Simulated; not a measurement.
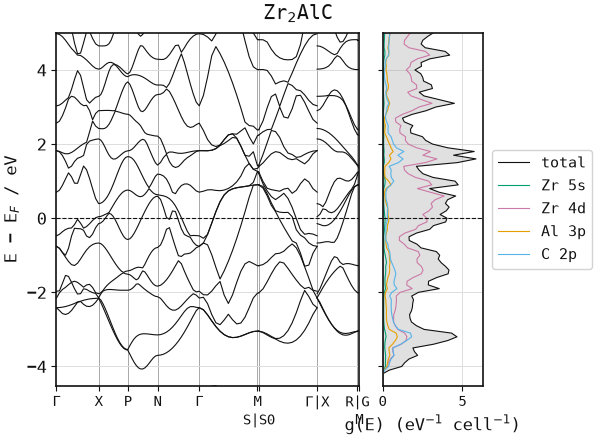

Band structure and density of states. Energies are counted from the Fermi level. The partial curves are projected on Löwdin-orthogonalised atomic shells.

System: Zr₂AlC, space group I-4m2, 4 atoms in the cell; a = 4.49 Å, b = 4.49 Å, c = 4.49 Å, α = 110.12°, β = 110.12°, γ = 108.19°.

Computed with an electronic-structure code: DFT PBE, scalar-relativistic, plane waves, PAW, no spin polarisation, 12×12×12 k mesh, Gaussian smearing of 0.1 eV.

Is there a gap at the Fermi level?

A metal: 3 bands cross the Fermi level along this path.

Which levels at N lie nearest to the Fermi level?

At N the nearest levels lie 0.79 eV below and 0.59 eV above the Fermi level.

What is the density of states at the Fermi level?

The density of states at the Fermi level is about 3.8 per eV and cell (mean within 0.25 eV), or 0.94 per atom.

Which states dominate at the Fermi level?

By projected weight, the states within 0.3 eV of the Fermi level are Zr 4d (70 %).

The structure is an invented one, so it need not be a known or stable phase.

Run time: the PBE single point behind this (4 atoms in its input) took 63 s (wall time) on one thread of AMD EPYC 9R45 (Zen 5), with a peak memory of 0.64 GiB. The host was shared with other jobs. The program was a development build.
